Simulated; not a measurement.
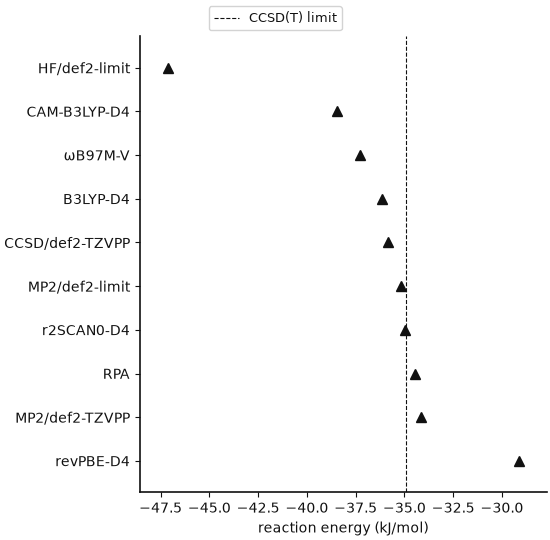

Electronic reaction energy of GeSiH₆S (S[SiH2][GeH3]) + HCl (Cl) → GeSiH₅Cl (Cl[SiH2][GeH3]) + H₂S (S) (SMILES in brackets) at several levels (functionals in def2-TZVPP unless a basis is named), isolated molecules at PBE0-D4 triple-zeta geometries, minima by their frequencies, no zero-point or thermal terms. The line is frozen-core CCSD(T) at the basis limit (MP2 extrapolated from triple and quadruple zeta, plus CCSD(T) less MP2 in a smaller set). RPA holds a correlation term that converges slowly with the basis, so part of the distance to the limit is basis error. The distance of CCSD/def2-TZVPP and MP2/def2-TZVPP to the limit includes basis error.

Question: What range do the values span, the line included?

Answer: From −47.1 kJ/mol (HF/def2-limit) to −29.1 kJ/mol (revPBE-D4).

Question: Give the values.

Answer:
| level | kJ/mol | less CCSD(T) limit |
| --- | --- | --- |
| HF/def2-limit | −47.1 | −12.2 |
| CAM-B3LYP-D4 | −38.5 | −3.6 |
| ωB97M-V | −37.3 | −2.4 |
| B3LYP-D4 | −36.1 | −1.2 |
| CCSD/def2-TZVPP | −35.8 | −1.0 |
| MP2/def2-limit | −35.2 | −0.3 |
| r2SCAN0-D4 | −35.0 | −0.1 |
| RPA | −34.5 | 0.4 |
| MP2/def2-TZVPP | −34.2 | 0.7 |
| revPBE-D4 | −29.1 | 5.8 |
| CCSD(T) limit | −34.9 | 0.0 |

Known limits of this run: no scalar relativity up to krypton; outer-core shells are correlated without core-valence functions, which makes the correlated values less sure.
